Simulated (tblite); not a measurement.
Si₂H₆O₂ (charge +1): energy and gradient calculation

Si₂H₆O₂, charge +1, multiplicity 2, computed with IPEA1-xTB, U-SCC (tblite 0.8.0).

The geometry is that of the parent species in another charge or spin state. The geometry comes from this level: GFN2-xTB.

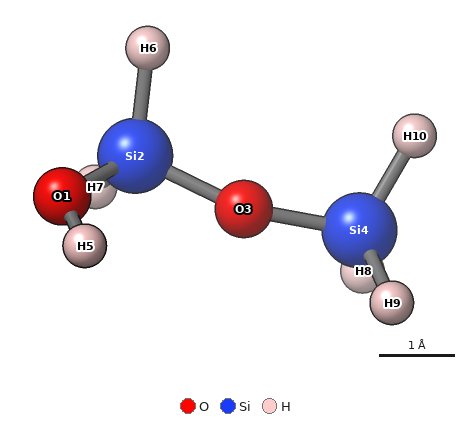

**Figure 1.** The structure as given in the input (ball-and-stick view, seen at a tilt; atoms are numbered from 1 in the order of the input). Bond lengths as drawn: H–O 0.95 Å, H–Si 1.46 Å and O–Si 1.62 to 1.63 Å.

Summary:

| quantity | value |
| --- | --- |
| outcome | converged |
| total energy | −16.397028 hartree |
| largest force | 2.217 eV/Å |
| hardware | 1 thread of Intel Xeon @ 2.50GHz (Skylake/Cascade Lake), 189 GiB of memory available, shared host |
| wall time | 0.71 s |
| peak memory | 0.068 GiB |

Input (job.py):
```python
# IPEA1-xTB energy and gradient with ASE
import json
import numpy as np
from ase import Atoms
from ase.units import Bohr
from tblite.ase import TBLite
from ase.units import Debye

molecule = Atoms(["O", "Si", "O", "Si", "H", "H", "H", "H", "H", "H"], positions=Bohr * np.array([
    [-3.785443, 2.763403, -0.055407],
    [-0.809804, 2.398081, -0.673158],
    [-0.025984, -0.448375, 0.175102],
    [1.932623, -2.763687, 0.542162],
    [-4.769763, 1.403159, 0.599005],
    [0.618961, 4.183816, 0.856235],
    [-0.421428, 2.612754, -3.390055],
    [2.938751, -3.456177, -1.935571],
    [0.371879, -4.756743, 1.643552],
    [3.950189, -1.936232, 2.238135],
]))
start = molecule.get_positions()

molecule.calc = TBLite(
    method="IPEA1-xTB",
    charge=1,
    multiplicity=2,
    accuracy=0.1,
    spin_polarization=1.0,
)
print(f"Potential energy: {molecule.get_potential_energy():.6f} eV")
print(f"Dipole: {np.linalg.norm(molecule.get_dipole_moment()) / Debye:.4f} D")
for a, q in zip(molecule, molecule.get_charges()):
    print(f"{a.symbol}{a.index + 1} {q:+.4f}")
print("Forces (eV/angstrom):")
for a, F in zip(molecule, molecule.get_forces()):
    print(f"{a.symbol:<2} {F[0]:11.6f} {F[1]:11.6f} {F[2]:11.6f}")
json.dump(dict(energy=molecule.get_potential_energy(), forces=molecule.get_forces().tolist(), dipole=molecule.get_dipole_moment().tolist(), charges=molecule.get_charges().tolist(),
               symbols=molecule.get_chemical_symbols(), start=start.tolist(), final=molecule.positions.tolist()), open("results.json", "w"))
```

Command:
```bash
python job.py
```

What the program printed:
```
------------------------------------------------------------
  cycle        total energy    energy error   density error
------------------------------------------------------------
      1     -15.99224663163  -1.6126313E+01   3.6772990E-01
      2     -16.23158943170  -2.3934280E-01   2.1451138E-01
      3     -16.25042151789  -1.8832086E-02   1.6579760E-01
      4     -16.33637861764  -8.5957100E-02   8.6388425E-02
      5     -16.37829120698  -4.1912589E-02   5.2680315E-02
      6     -16.39643133576  -1.8140129E-02   1.3812522E-02
      7     -16.39674347449  -3.1213873E-04   7.0643433E-03
      8     -16.39691756139  -1.7408690E-04   3.6213151E-03
      9     -16.39648470489   4.3285650E-04   9.4759758E-03
     10     -16.39695172914  -4.6702425E-04   3.2848280E-03
     11     -16.39693264420   1.9084937E-05   4.0657107E-03
     12     -16.39702669681  -9.4052612E-05   5.3816283E-04
     13     -16.39702309328   3.6035320E-06   9.3667332E-04
     14     -16.39702767538  -4.5820963E-06   3.3253150E-04
     15     -16.39702827509  -5.9971367E-07   9.0602571E-05
     16     -16.39702831306  -3.7964899E-08   2.1025045E-05
     17     -16.39702831018   2.8713671E-09   2.4505790E-05
     18     -16.39702831382  -3.6381884E-09   6.3437970E-06
     19     -16.39702831353   2.8802205E-10   7.7036914E-06
     20     -16.39702831387  -3.3892888E-10   2.5466332E-06
     21     -16.39702831391  -3.9744208E-11   1.9706382E-07
------------------------------------------------------------

 total:                                   0.042 sec
Potential energy: -446.185867 eV
Dipole: 1.7993 D
O1 -0.2647
Si2 +0.4382
O3 -0.2051
Si4 +0.3877
H5 +0.2963
H6 +0.1004
H7 +0.1007
H8 +0.0524
H9 +0.0418
H10 +0.0522
Forces (eV/angstrom):
O     2.038223   -0.499876   -0.377696
Si   -2.101378    0.629110    0.319625
O     1.198765   -0.021453   -0.289352
Si   -0.219253   -0.416832    0.208610
H    -0.963915    0.400162    0.110574
H    -0.127756   -0.075719   -0.337830
H     0.036319    0.168574    0.335225
H    -0.039268   -0.009681    0.377835
H     0.367813    0.059155   -0.110543
H    -0.189551   -0.233440   -0.236448
```
